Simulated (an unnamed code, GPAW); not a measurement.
# B/Na(110): work function by functional and basis, part 2 of 3

How far do functional and basis move the work function of B/Na(110)?

GPAW 26.7.0 and the unnamed code; unnamed-code plane waves; slab in vacuum with a dipole correction, relaxation; PAW set soft_1 (the session's first sound run).

So far: The starting structure; Relaxing the atoms.

**2. Relaxing the atoms (continued)**

The electrostatic potential energy of an electron (with the applied field's), less the Fermi level, planar mean oscillates, so the rows of the table below give means over windows of 2 Å about each position, cut where the curve ends. Its maxima inside the range that stand out by 2 % of the span (Å: eV): 9.5: 1.83, 12.5: 1.85, 15.1: 1.09. Its minima: 7.9: -7.15, 11.0: -7.18, 14.1: -5.82, 17.0: -4.82.

Electrostatic potential energy of an electron (with the applied field's), less the Fermi level, planar mean against z; means over each step:

| z (Å) | electrostatic potential energy of an electron (with the applied field's), less the Fermi level, planar mean (eV) |
| --- | --- |
| 0 | 2.86 |
| 2 | 2.89 |
| 4 | 2.87 |
| 6 | 2.27 |
| 8 | -2.71 |
| 10 | -0.539 |
| 12 | -0.453 |
| 14 | -2.13 |
| 16 | -1.07 |
| 18 | -0.396 |
| 20 | 2.58 |
| 22 | 2.68 |
| 24 | 2.69 |
| 26 | 2.70 |

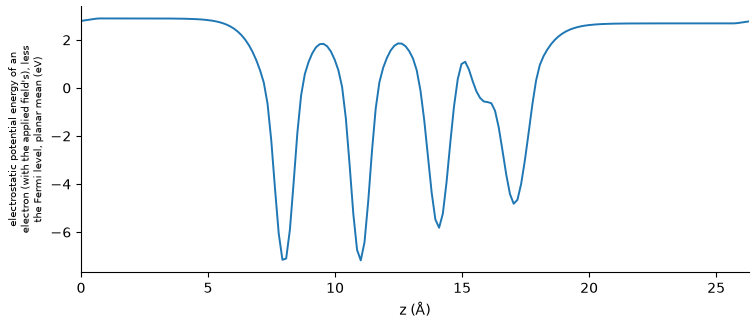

Electrostatic potential energy of an electron (with the applied field's), less the Fermi level, planar mean against z.

The valence density, planar mean oscillates, so the rows of the table below give means over windows of 3.08 Å about each position, cut where the curve ends. Its maxima inside the range that stand out by 2 % of the span (Å: e/Å³): 7.9: 0.918, 11.0: 0.946, 14.1: 0.785, 17.0: 0.625. Its minima: 9.5: 0.0294, 12.6: 0.0258, 15.0: 0.0855.

Table of valence density, planar mean by z; means over each step:

| z (Å) | valence density, planar mean (e/Å³) |
| --- | --- |
| 1.54 | 6.5e-6 |
| 4.62 | 0.00162 |
| 7.70 | 0.227 |
| 10.78 | 0.231 |
| 13.86 | 0.242 |
| 16.94 | 0.258 |
| 20.02 | 0.00252 |
| 23.10 | 1.4e-5 |

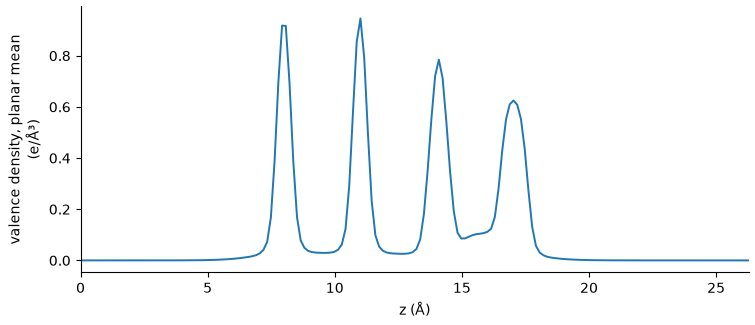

Valence density, planar mean against z.

The relaxation lowered the energy of the cell by 3.02 eV.

**3. Plane waves, PBE**

The work function is the vacuum plateau of the electrostatic potential less the Fermi level; a dipole layer lets the two faces have plateaus of their own.

This step: GPAW, PAW setups; slab in vacuum (GPAW 26.7.0).

Contents of run.py:

```python
import json
import numpy as np
from ase import Atoms
from gpaw import GPAW, PW

slab = Atoms(
    ['Na', 'Na', 'Na', 'Na', 'Na', 'Na', 'Na', 'Na', 'Na', 'Na', 'Na', 'Na', 'Na', 'Na', 'Na', 'Na', 'B', 'B'],
    positions=[
        [0.00000, 0.00000, 8.00000],
        [2.99106, 0.00000, 10.99106],
        [0.08227, -0.00000, 13.91484],
        [1.65788, -0.00000, 16.79139],
        [2.99106, 2.11500, 8.00000],
        [5.98212, 2.11500, 10.99106],
        [3.27163, 2.11500, 14.26011],
        [4.67355, 2.11500, 17.30922],
        [2.99106, -2.11500, 8.00000],
        [5.98212, -2.11500, 10.99106],
        [3.27163, -2.11500, 14.26011],
        [4.67355, -2.11500, 17.30922],
        [5.98212, 0.00000, 8.00000],
        [8.97319, 0.00000, 10.99106],
        [6.06439, 0.00000, 13.91484],
        [7.64000, 0.00000, 16.79139],
        [4.17477, -0.00000, 15.76301],
        [10.15689, -0.00000, 15.76301]],
    cell=[[5.98212, -4.23, 0.0], [5.98212, 4.23, 0.0], [0.0, 0.0, 26.42686]],
    pbc=[True, True, False])

slab.calc = GPAW(mode=PW(500), xc='PBE', kpts={'size': (5, 5, 1), 'gamma': True},
                 occupations={'name': 'fermi-dirac', 'width': 0.1}, nbands='200%',
                 convergence={'density': 1e-05}, maxiter=200,
                 poissonsolver={'dipolelayer': 'xy'},
                 symmetry={'tolerance': 1e-3}, txt='slab.txt')
result = {}
energy = slab.get_potential_energy()
fermi = slab.calc.get_fermi_level()
v = slab.calc.get_electrostatic_potential().mean((0, 1)) - fermi
n = slab.calc.get_pseudo_density().mean((0, 1))
L = slab.cell[2, 2]
z = np.arange(len(v)) * L / len(v)
low, high = slab.positions[:, 2].min(), slab.positions[:, 2].max()
below, above = np.interp([low - 5.8, high + 5.8], z, v)
slopes = [np.interp(x, z, np.gradient(v, z)) for x in (low - 5.8, high + 5.8)]
eps = np.array([[slab.calc.get_eigenvalues(k, s) for k in range(len(slab.calc.get_ibz_k_points()))]
                for s in range(slab.calc.get_number_of_spins())]) - fermi
top, bottom = eps[eps < 0].max(), eps[eps > 0].min()
dipole = slab.get_dipole_moment()[2]
print(f'energy {energy:.4f} eV, Fermi level {fermi:.4f} eV, dipole {dipole:.5f} e A')
print(f'potential 5.8 A off the faces, from the Fermi level: lower {below:.4f} eV, upper {above:.4f} eV')
print(f'slope of the potential there: lower {slopes[0]:.5f}, upper {slopes[1]:.5f} eV/A')
print(f'nearest levels on the mesh: {top:.4f} and {bottom:.4f} eV')
print('magnetic moment', round(slab.get_magnetic_moment(), 3))
result.update(energy=energy, fermi=fermi, dipole=dipole, below=below, above=above, slopes=slopes, edges=[top, bottom],
              z=z.tolist(), v=v.tolist(), n=n.tolist(), positions=slab.positions.tolist(),
              forces=slab.get_forces(apply_constraint=False).tolist(), moments=slab.get_magnetic_moments().tolist())
json.dump(result, open('result.json', 'w'))
```

On the command line:

```
$ OMP_NUM_THREADS=1 OPENBLAS_NUM_THREADS=1 python run.py
```

Numbers of over 12 decimals in the logs are rounded to 6 here.

The log of the run:

```text
energy -26.9512 eV, Fermi level -1.3295 eV, dipole 0.05761 e A
potential 5.8 A off the faces, from the Fermi level: lower 2.8908 eV, upper 2.6836 eV
slope of the potential there: lower -0.00065, upper 0.00041 eV/A
nearest levels on the mesh: -0.0002 and 0.0479 eV
magnetic moment 0.0
```

This step gave:

```
dipole along the normal                    : 0.05761 e·Å
levels nearest the Fermi level on the mesh : -2.36e-4, 0.04789 eV from the Fermi level
upper work function                        : 2.684 eV
lower work function                        : 2.891 eV
```

The electrostatic potential energy of an electron (without an applied field's), less the Fermi level, planar mean oscillates, so the rows of the table below give means over windows of 2 Å about each position, cut where the curve ends. Its maxima inside the range that stand out by 2 % of the span (Å: eV): 9.5: 1.83, 12.6: 1.85, 15.1: 1.10, 16.2: -0.381. Its minima: 8.0: -3.50, 10.9: -3.40, 14.1: -2.50, 15.8: -1.58, 17.1: -2.02.

Table of electrostatic potential energy of an electron (without an applied field's), less the Fermi level, planar mean by z; means over each step:

| z (Å) | electrostatic potential energy of an electron (without an applied field's), less the Fermi level, planar mean (eV) |
| --- | --- |
| 0 | 2.87 |
| 2 | 2.89 |
| 4 | 2.87 |
| 6 | 2.28 |
| 8 | -1.28 |
| 10 | 0.198 |
| 12 | 0.248 |
| 14 | -0.701 |
| 16 | -0.620 |
| 18 | 0.388 |
| 20 | 2.57 |
| 22 | 2.68 |
| 24 | 2.68 |
| 26 | 2.69 |

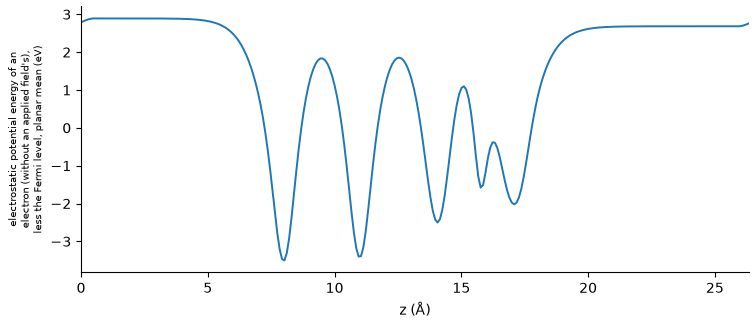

Electrostatic potential energy of an electron (without an applied field's), less the Fermi level, planar mean, plotted against z.

The pseudo valence density, planar mean oscillates, so the rows of the table below give means over windows of 3.02 Å about each position, cut where the curve ends. Its maxima inside the range that stand out by 2 % of the span (Å: e/Å³): 7.9: 0.664, 10.9: 0.678, 14.2: 0.561, 17.0: 0.464. Its minima: 9.6: 0.0294, 12.6: 0.0257, 15.1: 0.0857.

The pseudo valence density, planar mean by z; means over each step:

| z (Å) | pseudo valence density, planar mean (e/Å³) |
| --- | --- |
| 1.51 | 5.9e-6 |
| 4.53 | 0.00137 |
| 7.55 | 0.177 |
| 10.57 | 0.183 |
| 13.59 | 0.188 |
| 16.61 | 0.217 |
| 19.63 | 0.00464 |
| 22.65 | 3.0e-5 |

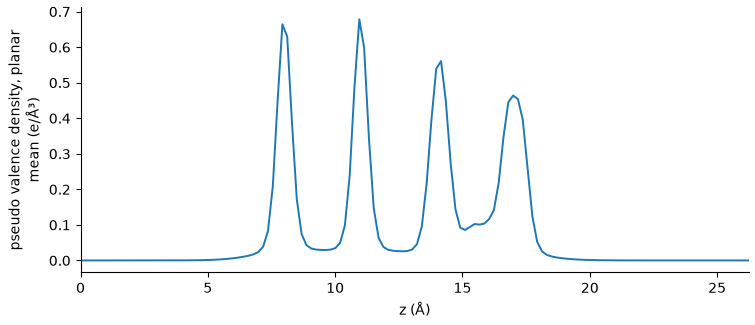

Pseudo valence density, planar mean, plotted against z.

Force by atom:

| atom | x (eV/Å) | y (eV/Å) | z (eV/Å) | size |
| --- | --- | --- | --- | --- |
| Na1 | 0.0039 | 0.0000 | 0.0199 | 0.0203 |
| Na2 | -0.0025 | 0.0000 | 0.0535 | 0.0535 |
| Na3 | -0.0070 | 0.0000 | -0.0027 | 0.0075 |
| Na4 | -0.0026 | 0.0000 | 0.0019 | 0.0032 |
| Na5 | -0.0039 | 0.0000 | 0.0175 | 0.0180 |
| Na6 | 0.0111 | 0.0000 | -0.0808 | 0.0816 |
| Na7 | 0.0048 | 0.0000 | -0.0058 | 0.0076 |
| Na8 | -0.0013 | 0.0000 | -0.0090 | 0.0091 |
| Na9 | -0.0039 | 0.0000 | 0.0175 | 0.0180 |
| Na10 | 0.0111 | 0.0000 | -0.0808 | 0.0816 |
| Na11 | 0.0048 | 0.0000 | -0.0058 | 0.0076 |
| Na12 | -0.0013 | 0.0000 | -0.0090 | 0.0091 |
| Na13 | 0.0039 | 0.0000 | 0.0199 | 0.0203 |
| Na14 | -0.0025 | 0.0000 | 0.0535 | 0.0535 |
| Na15 | -0.0070 | 0.0000 | -0.0027 | 0.0075 |
| Na16 | -0.0026 | 0.0000 | 0.0019 | 0.0032 |
| B17 | -0.0026 | 0.0000 | 0.0057 | 0.0063 |
| B18 | -0.0026 | 0.0000 | 0.0057 | 0.0063 |

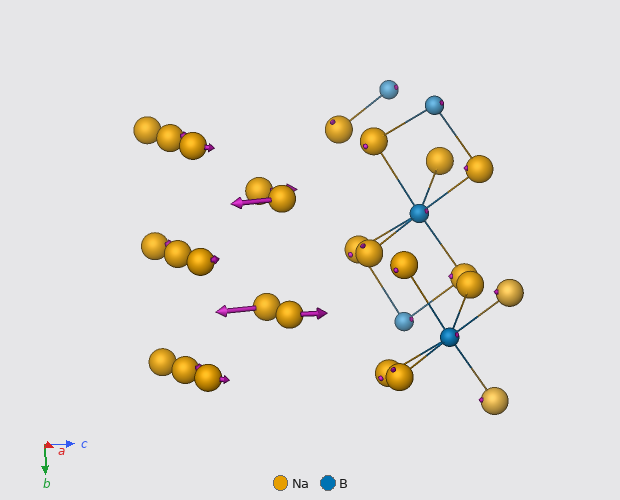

Force as arrows, the longest 0.0816 eV/Å. Some periodic images of atoms are drawn too.

The potential is flat to 6.5e-4 eV/Å where it is read, so the vacuum is wide enough. The geometry is the other program's minimum; here the largest force on a free atom is 0.0091 eV/Å.

**4. OptPBE vdW: xc = "optPBE-vdW"**

The same geometry under optPBE-vdW, to see how far the functional moves the levels against the vacuum (the van der Waals functionals take revPBE setups).

Edit run.py of step 3 so:

```diff
@@ -29,3 +29,3 @@
 
-slab.calc = GPAW(mode=PW(500), xc='PBE', kpts={'size': (5, 5, 1), 'gamma': True},
+slab.calc = GPAW(mode=PW(500), xc='optPBE-vdW', kpts={'size': (5, 5, 1), 'gamma': True},
                  occupations={'name': 'fermi-dirac', 'width': 0.1}, nbands='200%',
```

The log of the run:

```text
energy -108.0533 eV, Fermi level -1.3884 eV, dipole 0.04632 e A
potential 5.8 A off the faces, from the Fermi level: lower 2.9971 eV, upper 2.8304 eV
slope of the potential there: lower -0.00134, upper 0.00079 eV/A
nearest levels on the mesh: -0.0074 and 0.0505 eV
magnetic moment 0.0
```

Numbers from this step:

```yaml
dipole_along_the_normal: 0.04632 e·Å
levels_nearest_the_fermi_level_on_the_mesh: -0.007412, 0.05053 eV from the Fermi level
upper_work_function: 2.830 eV
lower_work_function: 2.997 eV
```

The electrostatic potential energy of an electron (without an applied field's), less the Fermi level, planar mean oscillates, so the rows of the table below give means over windows of 2 Å about each position, cut where the curve ends. Its maxima inside the range that stand out by 2 % of the span (Å: eV): 9.4: 1.79, 12.6: 1.86, 15.1: 1.06, 16.2: -0.406. Its minima: 8.0: -3.49, 10.9: -3.39, 14.1: -2.52, 15.8: -1.60, 17.1: -2.03.

The electrostatic potential energy of an electron (without an applied field's), less the Fermi level, planar mean by z; means over each step:

| z (Å) | electrostatic potential energy of an electron (without an applied field's), less the Fermi level, planar mean (eV) |
| --- | --- |
| 0 | 2.98 |
| 2 | 3.00 |
| 4 | 2.97 |
| 6 | 2.32 |
| 8 | -1.28 |
| 10 | 0.174 |
| 12 | 0.257 |
| 14 | -0.726 |
| 16 | -0.645 |
| 18 | 0.414 |
| 20 | 2.69 |
| 22 | 2.83 |
| 24 | 2.83 |
| 26 | 2.84 |

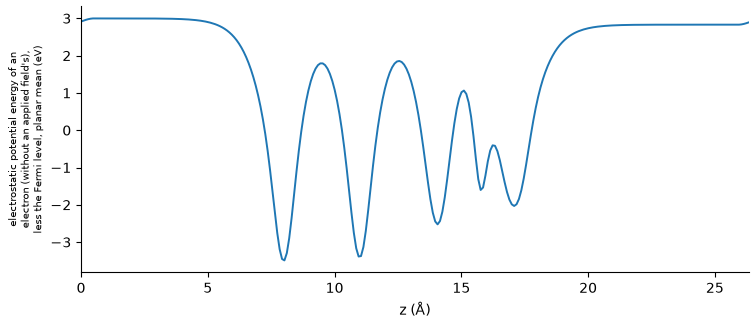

Electrostatic potential energy of an electron (without an applied field's), less the Fermi level, planar mean, plotted against z.

The pseudo valence density, planar mean oscillates, so the rows of the table below give means over windows of 3.02 Å about each position, cut where the curve ends. Its maxima inside the range that stand out by 2 % of the span (Å: e/Å³): 7.9: 0.665, 10.9: 0.679, 14.2: 0.561, 17.0: 0.464. Its minima: 9.6: 0.0291, 12.6: 0.0258, 15.1: 0.0855.

Pseudo valence density, planar mean against z; means over each step:

| z (Å) | pseudo valence density, planar mean (e/Å³) |
| --- | --- |
| 1.51 | 1.1e-5 |
| 4.53 | 0.00143 |
| 7.55 | 0.177 |
| 10.57 | 0.183 |
| 13.59 | 0.188 |
| 16.61 | 0.217 |
| 19.63 | 0.00473 |
| 22.65 | 4.7e-5 |

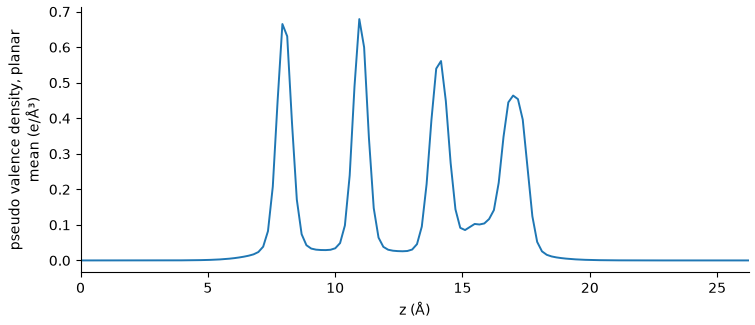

Pseudo valence density, planar mean, plotted against z.

Force by atom:

| atom | x (eV/Å) | y (eV/Å) | z (eV/Å) | size |
| --- | --- | --- | --- | --- |
| Na1 | 0.0035 | 0.0000 | 0.0048 | 0.0060 |
| Na2 | -0.0034 | 0.0000 | 0.0663 | 0.0664 |
| Na3 | 0.0312 | 0.0000 | -0.0479 | 0.0572 |
| Na4 | -0.0383 | 0.0000 | 0.0350 | 0.0518 |
| Na5 | -0.0035 | 0.0000 | 0.0040 | 0.0053 |
| Na6 | 0.0121 | 0.0000 | -0.0635 | 0.0646 |
| Na7 | -0.0247 | 0.0000 | -0.0595 | 0.0644 |
| Na8 | 0.0202 | -0.0001 | 0.0622 | 0.0654 |
| Na9 | -0.0035 | 0.0000 | 0.0040 | 0.0053 |
| Na10 | 0.0121 | 0.0000 | -0.0635 | 0.0646 |
| Na11 | -0.0247 | 0.0000 | -0.0595 | 0.0644 |
| Na12 | 0.0202 | 0.0001 | 0.0622 | 0.0654 |
| Na13 | 0.0035 | 0.0000 | 0.0048 | 0.0060 |
| Na14 | -0.0035 | 0.0000 | 0.0663 | 0.0664 |
| Na15 | 0.0312 | 0.0000 | -0.0479 | 0.0571 |
| Na16 | -0.0383 | 0.0000 | 0.0350 | 0.0519 |
| B17 | 0.0030 | 0.0000 | -0.0013 | 0.0033 |
| B18 | 0.0030 | 0.0000 | -0.0013 | 0.0033 |

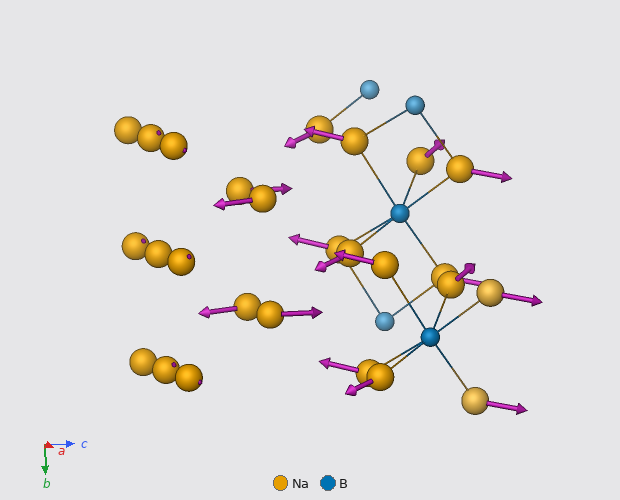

Force as arrows, the longest 0.0664 eV/Å. Some periodic images of atoms are drawn too.

The upper face's work function is 2.830 eV, against 2.684 eV in the first plane-wave PBE run at this geometry.

**5. Self-consistent run: xc = "LDA"**

The same geometry under LDA, to see how far the functional moves the levels against the vacuum.

Edit run.py of step 4 so:

```diff
@@ -29,3 +29,3 @@
 
-slab.calc = GPAW(mode=PW(500), xc='optPBE-vdW', kpts={'size': (5, 5, 1), 'gamma': True},
+slab.calc = GPAW(mode=PW(500), xc='LDA', kpts={'size': (5, 5, 1), 'gamma': True},
                  occupations={'name': 'fermi-dirac', 'width': 0.1}, nbands='200%',
```

The log of the run:

```text
energy -30.0695 eV, Fermi level -1.4803 eV, dipole 0.05322 e A
potential 5.8 A off the faces, from the Fermi level: lower 3.0070 eV, upper 2.8156 eV
slope of the potential there: lower -0.00055, upper 0.00034 eV/A
nearest levels on the mesh: -0.0123 and 0.0006 eV
magnetic moment 0.0
```

This step gave:

| Quantity | Value |
| --- | --- |
| dipole along the normal | 0.05322 e·Å |
| levels nearest the Fermi level on the mesh | -0.01232, 6.23e-4 eV from the Fermi level |
| upper work function | 2.816 eV |
| lower work function | 3.007 eV |

The electrostatic potential energy of an electron (without an applied field's), less the Fermi level, planar mean oscillates, so the rows of the table below give means over windows of 2 Å about each position, cut where the curve ends. Its maxima inside the range that stand out by 2 % of the span (Å: eV): 9.5: 2.00, 12.6: 2.03, 15.1: 1.30, 16.2: -0.184. Its minima: 8.0: -3.34, 10.9: -3.23, 14.1: -2.30, 15.8: -1.38, 17.1: -1.83.

The electrostatic potential energy of an electron (without an applied field's), less the Fermi level, planar mean by z; means over each step:

| z (Å) | electrostatic potential energy of an electron (without an applied field's), less the Fermi level, planar mean (eV) |
| --- | --- |
| 0 | 2.99 |
| 2 | 3.01 |
| 4 | 2.99 |
| 6 | 2.40 |
| 8 | -1.11 |
| 10 | 0.373 |
| 12 | 0.423 |
| 14 | -0.503 |
| 16 | -0.424 |
| 18 | 0.555 |
| 20 | 2.71 |
| 22 | 2.81 |
| 24 | 2.82 |
| 26 | 2.82 |

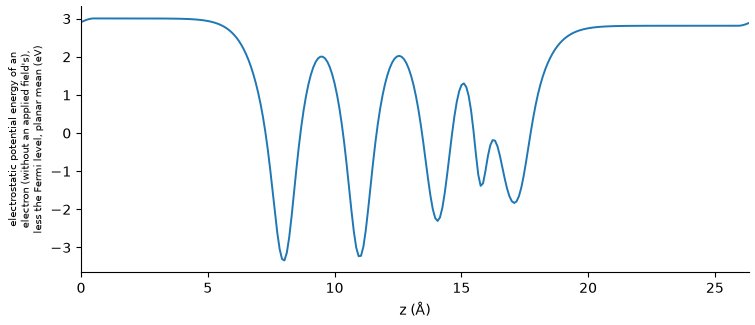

Electrostatic potential energy of an electron (without an applied field's), less the Fermi level, planar mean, plotted against z.

The upper face's work function is 2.816 eV, against 2.684 eV in the first plane-wave PBE run at this geometry.

**6. Self-consistent run: xc = "vdW-DF2"**

The same geometry under vdW-DF2, to see how far the functional moves the levels against the vacuum (the van der Waals functionals take revPBE setups).

Edit run.py of step 5 so:

```diff
@@ -29,3 +29,3 @@
 
-slab.calc = GPAW(mode=PW(500), xc='LDA', kpts={'size': (5, 5, 1), 'gamma': True},
+slab.calc = GPAW(mode=PW(500), xc='vdW-DF2', kpts={'size': (5, 5, 1), 'gamma': True},
                  occupations={'name': 'fermi-dirac', 'width': 0.1}, nbands='200%',
```

The log of the run:

```text
energy -331.4666 eV, Fermi level -1.4920 eV, dipole 0.03969 e A
potential 5.8 A off the faces, from the Fermi level: lower 3.1003 eV, upper 2.9567 eV
slope of the potential there: lower -0.00151, upper 0.00137 eV/A
nearest levels on the mesh: -0.0173 and 0.0592 eV
magnetic moment 0.0
```

Numbers from this step:

- dipole along the normal: 0.03969 e·Å
- levels nearest the Fermi level on the mesh: -0.01729, 0.05921 eV from the Fermi level
- upper work function: 2.957 eV
- lower work function: 3.100 eV

The upper face's work function is 2.957 eV, against 2.684 eV in the first plane-wave PBE run at this geometry.

**7. Real-space grid: mode = "fd"**

A real-space grid is a second complete basis, so it checks the plane-wave result.

Edit run.py of step 6 so:

```diff
@@ -3,3 +3,3 @@
 from ase import Atoms
-from gpaw import GPAW, PW
+from gpaw import GPAW
 
@@ -29,3 +29,3 @@
 
-slab.calc = GPAW(mode=PW(500), xc='vdW-DF2', kpts={'size': (5, 5, 1), 'gamma': True},
+slab.calc = GPAW(mode='fd', h=0.18, xc='PBE', kpts={'size': (5, 5, 1), 'gamma': True},
                  occupations={'name': 'fermi-dirac', 'width': 0.1}, nbands='200%',
```

The log of the run:

```text
energy -27.0261 eV, Fermi level -2.7876 eV, dipole 0.05761 e A
potential 5.8 A off the faces, from the Fermi level: lower 2.8903 eV, upper 2.6844 eV
slope of the potential there: lower -0.00058, upper 0.00040 eV/A
nearest levels on the mesh: -0.0003 and 0.0483 eV
magnetic moment 0.0
```

Numbers from this step:

```
dipole along the normal                    : 0.05761 e·Å
levels nearest the Fermi level on the mesh : -2.87e-4, 0.04827 eV from the Fermi level
upper work function                        : 2.684 eV
lower work function                        : 2.890 eV
```

The upper face's work function is 2.684 eV, against 2.684 eV in the first plane-wave PBE run at this geometry.

(Part 2 of 3 ends here.)

[Logs are printed without paths, hosts, clocks, repeated set-up lines and the standing remarks that a program may print on its own settings, such as how far it seeks lower states.]

[Hosts, paths, dates, database ids (printed as entryN), source tags and the programs' standing remarks are cut or masked in the printed files.]
